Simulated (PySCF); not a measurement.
C₅H₁₂O (SMILES CC[C@H](C)CO)

```
atom    x (Å)    y (Å)    z (Å)
   C   2.1353  -0.1497   0.4808
   C   0.9213  -0.5233  -0.3607
   C  -0.4119  -0.2365   0.3401
   C  -1.5488  -0.9991  -0.3434
   C  -0.7134   1.2714   0.3697
   O  -0.7641   1.8671  -0.9033
   H   2.1264  -0.6881   1.4267
   H   3.0513  -0.4026  -0.0485
   H   2.1503   0.9166   0.6901
   H   0.9471   0.0334  -1.2997
   H   0.9713  -1.5881  -0.5993
   H  -0.3495  -0.5689   1.3820
   H  -1.4047  -2.0709  -0.2298
   H  -2.5091  -0.7362   0.0970
   H  -1.5792  -0.7808  -1.4099
   H   0.0761   1.8011   0.9063
   H  -1.6598   1.4385   0.9072
   H  -1.4473   1.4225  -1.4171
```

Geometry: GFN2-xTB.

Method: PySCF 2.14.0, PBE0/pcSseg-1, SCF density, gas phase, non-relativistic.

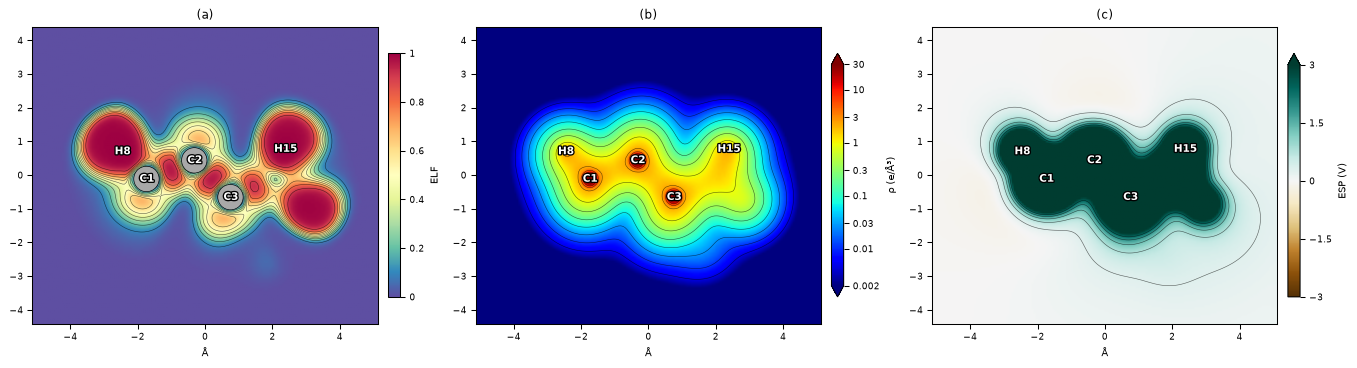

Figure 1. (a) electron localisation function; (b) total electron density; (c) electrostatic potential on the plane of atoms C2, C1 and H8. Grey discs cover the atomic cores in the ELF map.

### What does the map show?

- The section cuts through C and H sites.
- C–C (1.52 Å): the density is about 1.6 e/Å³ at the midpoint; the ELF peaks at about 0.95 between the atoms (localised, covalent bonding).
- C–H (1.09 Å): the density is about 2 e/Å³ at the midpoint; the ELF climbs to about 1 towards the hydrogen, as it does in any bond to H: an ordinary covalent bond to hydrogen.
- The potential has no marked negative region in this plane.

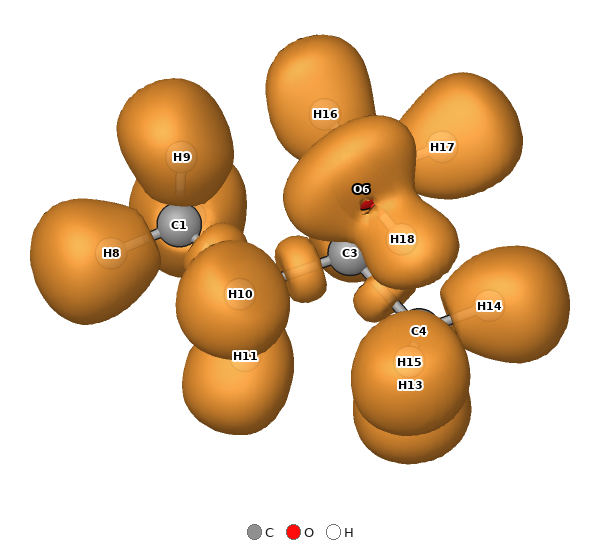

Figure 2. Isosurface of the ELF at 0.75 (orange), seen at a tilt. Only the valence region is drawn (cores and ρ < 0.01 e/Å³ removed).

### Describe the localisation domains.

At this value the surface marks out four regions between bonded C–C atoms (shared pairs), eleven regions around hydrogen nuclei and one joined region spread over several atoms (H, O), in which their bonds and any lone pairs are merged.


C–O (1.41 Å): the ELF peaks at about 0.90 between the atoms (a shared but strongly polarised pair).

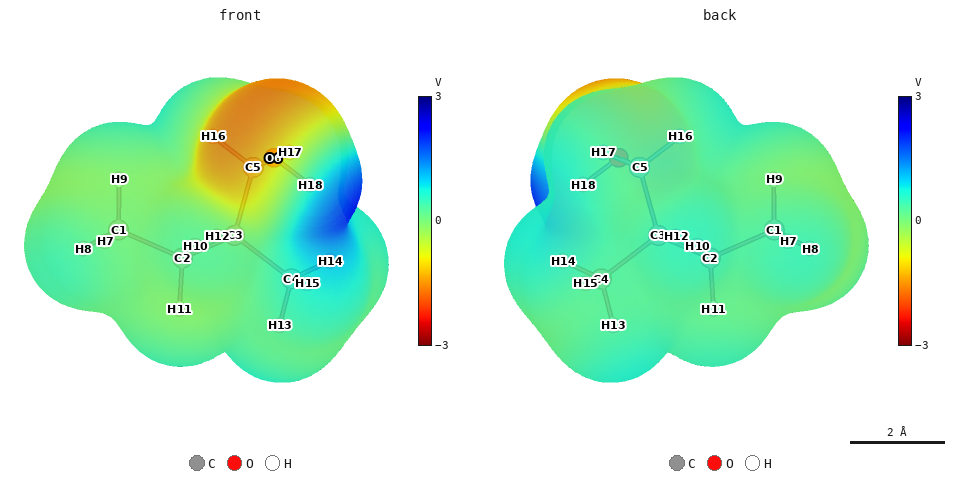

Figure 3. The electrostatic potential painted on the density surface at 0.002 e/bohr³, seen from the front and from behind; the colour scale runs from red (negative) to blue (positive).

### Which sites attract a positive test charge, and which a negative one?

A positive charge is drawn to the negative regions and a negative charge to the positive ones. The most negative region (about −1.7 V, or −39 kcal/mol for a unit charge) lies over O6, the most positive (about +2.0 V, or +46 kcal/mol for a unit charge) over H18. O6 is a likely acceptor of a hydrogen bond.

Timing: the PBE0/pcSseg-1 NMR shielding run behind this (18 atoms in its input) took 24 s on one thread of Arm Neoverse V1, with a peak memory of 0.74 GiB. The host was shared, so the time is rough.
